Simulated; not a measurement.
# The crystal structure of CsPbBr₃

CsPbBr₃ (space group P4/mbm, No. 127), with a = 8.323 Å and c = 6.079 Å. Cell and atoms were relaxed with PBE.

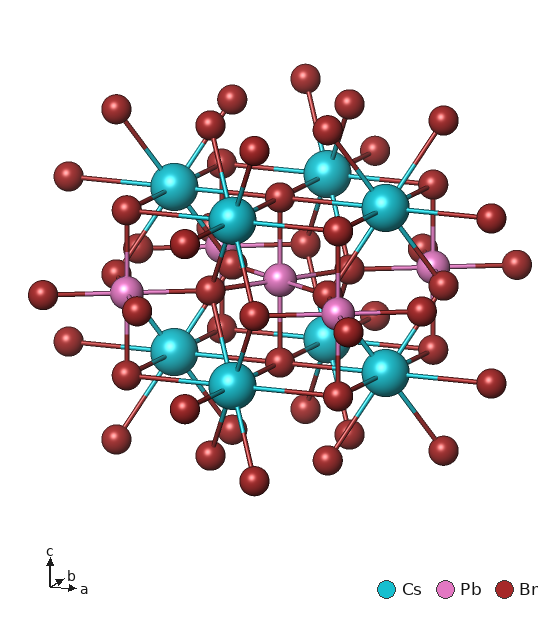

Atoms beyond the cell are drawn where they complete the neighbours of those inside.

## Read from the plot

1. How many Br atoms surround each Cs, and how far away?
2. By how many Br atoms is Pb surrounded, and in which shape?

## Answers

1. Eight Br, four at 3.77 Å and four at 4.16 Å.
2. Six Br, at the corners of an octahedron, 3.03–3.04 Å away.

This arrangement was built for the calculation; it isn't taken from a measured crystal.

Measured cost: 33 s on 8 threads of Arm Neoverse V1, shared host (cell relaxation, PBE, CsPbBr3, 10 atoms, k-mesh 6×4×4, cutoff 420 eV).
